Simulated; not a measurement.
# Work function of O/Cu(100)

A slab of O/Cu(100) between vacuum on both sides (PBE, 6 × 6 k-points in the plane). The curve is the electrostatic potential energy of an electron, averaged over planes parallel to the surface; zero is the Fermi level.

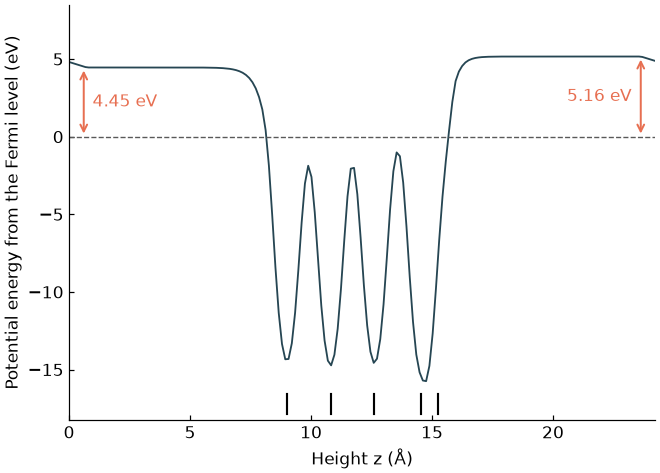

Away from the slab the potential is flat, and its height above the Fermi level is the work function: 5.16 eV on the upper face and 4.45 eV on the lower one. The difference of 0.71 eV is the step that the slab's dipole makes between its two sides. The kink at the cell's edge is the counter-step of the dipole correction. The ticks at the foot mark the five atomic layers, the adsorbate among them, 6.3 Å from the first to the last. There is one O atom to 13.0 Å² of surface. O sits on the upper face alone, in hollows; whether it would rather sit elsewhere isn't told here. The lower face is bare. Near the atoms the curve depends on how their cores are smoothed; only its flat parts count here. With so few layers the work function can still change by about a tenth of an eV as the slab grows.

Unless a measurement is named, the values are calculated.

Cost of the run (relaxation of atoms and DOS, PBE, Cu8O, 18 atoms, k-mesh 6×6×1, cutoff 420 eV): 4.1 min of wall time on 4 threads of Arm Neoverse V1, shared host.
